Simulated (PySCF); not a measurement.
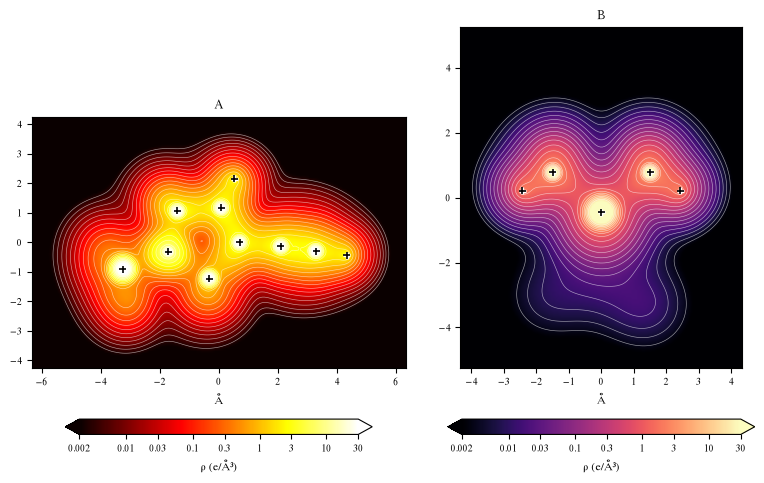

The total electron density of 2 systems, each on a plane through atoms (crosses mark nuclei in the plane).

Level of theory: CAM-B3LYP/def2-SVPD, SCF density, gas phase in PySCF 2.14.0.

System 1: C5H9BOSi, the plane of atoms B1, C2 and C3. Geometry: GFN2-xTB.

```xyz
17

B    -0.4577    0.3120    1.0178
C    -1.3205    0.2339   -0.3252
C    -2.7231    0.1639   -0.3744
C    -3.9240    0.1067   -0.3668
C    -0.5490    0.2514   -1.4141
C     0.9126    0.3375   -1.1168
O     1.0429    0.2444    0.2983
Si    2.4954    0.2991    1.0781
H    -0.5113    1.3587    1.5761
H    -0.5174   -0.6382    1.7231
H    -4.9718    0.0572   -0.3635
H    -0.8690    0.2177   -2.4440
H     1.4827   -0.4755   -1.5883
H     1.3405    1.2895   -1.4653
H     2.1912   -0.2087    2.4015
H     2.9919    1.6772    1.0608
H     3.3797   -0.5655    0.2928
```

System 2: C3H12AsIn, the plane of atoms C4, As2 and C5. Geometry: PBE0-D3(BJ)/def2-SVP; core potentials replace the inner electrons of In.

```xyz
17

In    0.0282    0.0131   -2.7899
As   -0.0110   -0.0061    0.0029
C     0.7110    1.5749    0.8713
C    -1.7422   -0.1687    0.8714
C     0.9937   -1.4212    0.8766
H     0.6602    1.4837    1.9660
H     0.1371    2.4538    0.5462
H     1.7564    1.7083    0.5600
H    -2.3793    0.6718    0.5624
H    -2.2188   -1.1042    0.5469
H    -1.6351   -0.1682    1.9659
H     0.5998   -2.3943    0.5519
H     2.0465   -1.3527    0.5694
H     0.9211   -1.3388    1.9707
H     1.7639   -0.0118   -2.9612
H    -0.8057    1.5287   -3.0096
H    -0.8544   -1.4690   -3.0407
```

### Which map belongs to which system?

Panel A is system 1, C5H9BOSi: the plane holds B, C, O, Si and H. C–C (1.20 Å): ρ at the midpoint is about 2.7 e/Å³. Panel B is system 2, C3H12AsIn: the plane holds As, C and H. C–As (1.94 Å): the density is about 0.98 e/Å³ at the midpoint.

Cost: of two timed runs behind this (TDDFT CAM-B3LYP/def2-SVPD; inputs of 17 atoms), the shorter needed 69 s of wall time and the longer 71 s, on one thread of Arm Neoverse V1. The hosts were shared with other jobs.
